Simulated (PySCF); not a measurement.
# C$_{4}$H$_{12}$BN: NMR shielding calculation

System: C$_{4}$H$_{12}$BN.
Method: GIAO B3LYP/MINI NMR shielding, non-relativistic, IEF-PCM chloroform (PySCF 2.14.0).

The geometry comes from this level: GFN2-xTB. It belongs to a series of runs on one base structure; here: solvent chloroform; B3LYP/MINI. Figures and captions count atoms from 1; the log counts them from 0 in places.

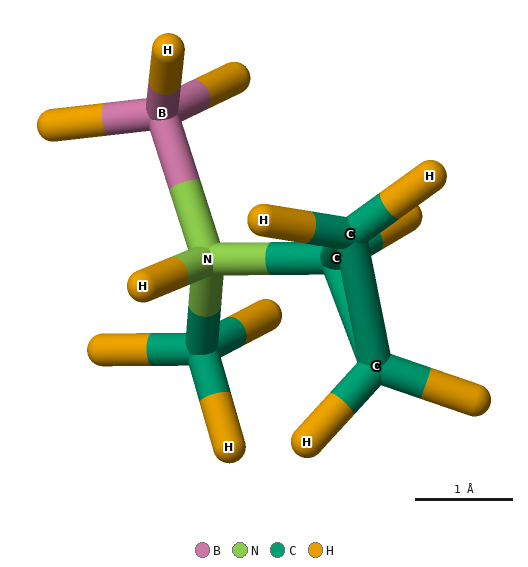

*The structure (stick view, seen at a tilt).*

Bond lengths as drawn: B–H 1.19 Å, B–N 1.65 Å, C–C 1.49 to 1.50 Å, C–H 1.08 to 1.09 Å, C–N 1.44 to 1.46 Å and H–N 1.02 Å.

**Input**
```
{"job": {"kind": "nmr", "xc": "B3LYP", "basis": "MINI", "solvent": "chloroform", "pop": true}, "charge": 0, "multiplicity": 1}
B     -1.284782     1.507122    -0.215477
N     -0.566952     0.103803     0.267847
C     -1.483762    -1.029090     0.182142
C      0.654151    -0.149185    -0.460040
C      1.704980    -1.043192     0.130305
C      1.939729     0.436393     0.023439
H     -2.220525     1.649020     0.510491
H     -1.597220     1.348164    -1.353973
H     -0.460998     2.356128    -0.073109
H     -0.336562     0.271604     1.243578
H     -2.371948    -0.816296     0.771931
H     -1.787634    -1.152220    -0.855651
H     -1.018729    -1.954166     0.533669
H      0.475299    -0.185636    -1.526725
H      1.532020    -1.455658     1.113974
H      2.250206    -1.705435    -0.524040
H      2.643349     0.800291    -0.708357
H      1.920617     1.024671     0.928341
```

The first line tells a small driver script what to run in PySCF; the rest is the geometry in Å.

Run on 1 CPU thread, shared host.

Launch command:
```bash
OMP_NUM_THREADS=1 python <driver script> task.json out
```

**The program's output**
```
coarse grid: 13936 points
cycle   1  E = -237.1964837884  dE =  9.274e-01  |g| = 1.696e-01  |ddm| = 5.980e+00
cycle   2  E = -237.2017533666  dE = -5.270e-03  |g| = 1.502e-01  |ddm| = 5.689e-01
cycle   3  E = -237.2083823427  dE = -6.629e-03  |g| = 3.076e-02  |ddm| = 2.741e-01
cycle   4  E = -237.2086424601  dE = -2.601e-04  |g| = 8.160e-03  |ddm| = 5.505e-02
cycle   5  E = -237.2086611697  dE = -1.871e-05  |g| = 2.135e-03  |ddm| = 1.467e-02
cycle   6  E = -237.2086625962  dE = -1.427e-06  |g| = 1.806e-04  |ddm| = 3.794e-03
final grid: 131496 points
cycle   7  E = -237.2006414487  dE = -6.521e-06  |g| = 1.794e-03  |ddm| = 1.185e-02
cycle   8  E = -237.2006416185  dE = -1.698e-07  |g| = 1.719e-03  |ddm| = 5.995e-03
cycle   9  E = -237.2006425247  dE = -9.062e-07  |g| = 2.652e-04  |ddm| = 2.918e-03
cycle  10  E = -237.2006425445  dE = -1.978e-08  |g| = 2.325e-05  |ddm| = 4.104e-04
cycle  11  E = -237.2006425446  dE = -1.634e-10  |g| = 7.085e-06  |ddm| = 4.945e-05
```

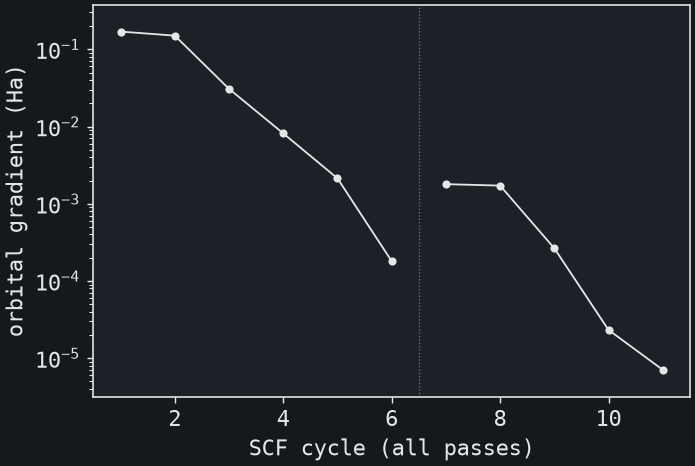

*Convergence of the self-consistent field: orbital gradient against the SCF cycle. The dotted line marks the change from a coarse to the final integration grid.*

The first 6 cycles use a coarse grid, the final grid takes over at cycle 7, and the field converges after 11 cycles in all.

```
converged SCF energy = -237.2006425446

GIAO shielding tensors (ppm)
atom      isotropic    diamagn.    paramagn.     s11        s22        s33       span
  0 B      146.802     188.619     -41.818    129.169    132.805    178.432     49.263
  1 N      242.112     284.084     -41.972    218.324    240.332    267.680     49.356
  2 C      171.213     238.887     -67.674    148.863    159.678    205.097     56.233
  3 C      189.138     231.358     -42.220    150.273    170.348    246.791     96.518
  4 C      212.409     244.776     -32.367    178.857    208.453    249.917     71.060
  5 C      210.699     244.652     -33.952    176.737    207.896    247.465     70.728
  6 H       29.696      30.426      -0.729     25.155     27.136     36.798     11.643
  7 H       29.892      29.241       0.651     26.341     26.580     36.755     10.415
  8 H       29.581      28.626       0.955     24.135     27.468     37.140     13.005
  9 H       28.998      22.282       6.716     22.194     26.525     38.273     16.079
 10 H       27.970      27.222       0.748     21.965     25.538     36.408     14.443
 11 H       28.293      25.484       2.809     23.822     25.634     35.423     11.601
 12 H       28.194      25.123       3.071     21.366     27.340     35.877     14.511
 13 H       28.644      25.197       3.447     21.000     28.056     36.875     15.875
 14 H       29.831      26.537       3.294     24.045     27.088     38.360     14.315
 15 H       29.332      29.097       0.235     23.109     23.972     40.915     17.805
 16 H       29.108      29.020       0.087     22.997     23.773     40.553     17.556
 17 H       29.704      26.405       3.298     23.937     26.958     38.217     14.280
```

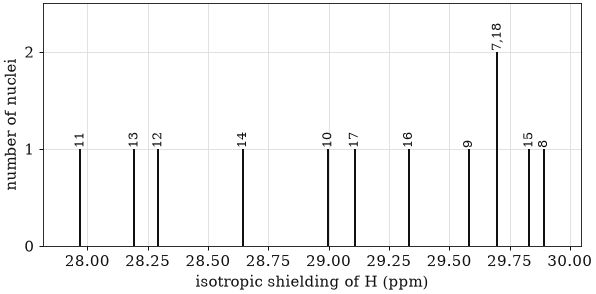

*Isotropic shieldings of the hydrogen nuclei in this fixed geometry, labelled by atom number; shielding grows to the right, so chemical shift grows to the left.*

The least shielded is H11 (28.0 ppm), the most shielded H8 (29.9 ppm).

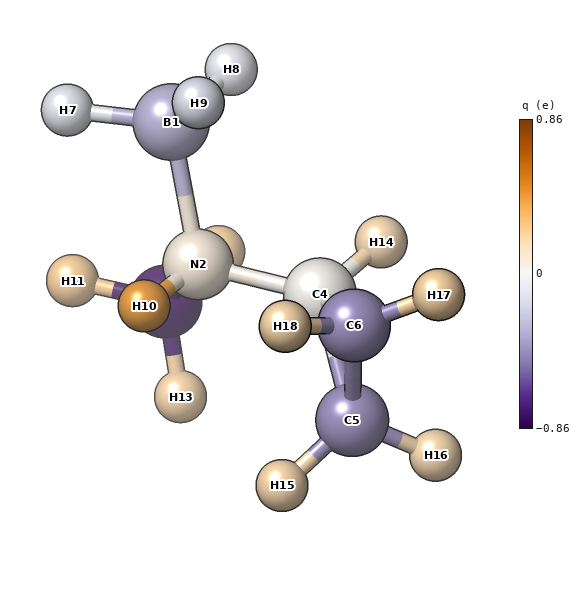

*ESP-fitted charges, as the colour of each atom (ball-and-stick view, seen at a tilt; atoms are numbered from 1 in the order of the input).*

By element: B −0.34, N +0.08, C −0.82 to +0.02 and H −0.13 to +0.45 e.

**Summary**

```json
{"quantity": "outcome", "value": "converged"}
{"quantity": "total energy", "value": "−237.200643 hartree"}
{"quantity": "HOMO", "value": "−9.61 eV"}
{"quantity": "LUMO", "value": "1.82 eV"}
{"quantity": "dipole moment", "value": "6.79 D"}
{"quantity": "isotropic shielding, B", "value": "146.8 ppm"}
{"quantity": "isotropic shielding, N", "value": "242.1 ppm"}
{"quantity": "isotropic shielding, C", "value": "171.2 to 212.4 ppm"}
{"quantity": "isotropic shielding, H", "value": "28.0 to 29.9 ppm"}
{"quantity": "wall time", "value": "8.1 s"}
{"quantity": "peak memory", "value": "0.48 GiB"}
```

**Notes**

Settings chosen away from the usual ones: solvent chloroform; B3LYP/MINI.

Hardware used: one thread of Arm Neoverse N1. The machine was shared with other jobs.
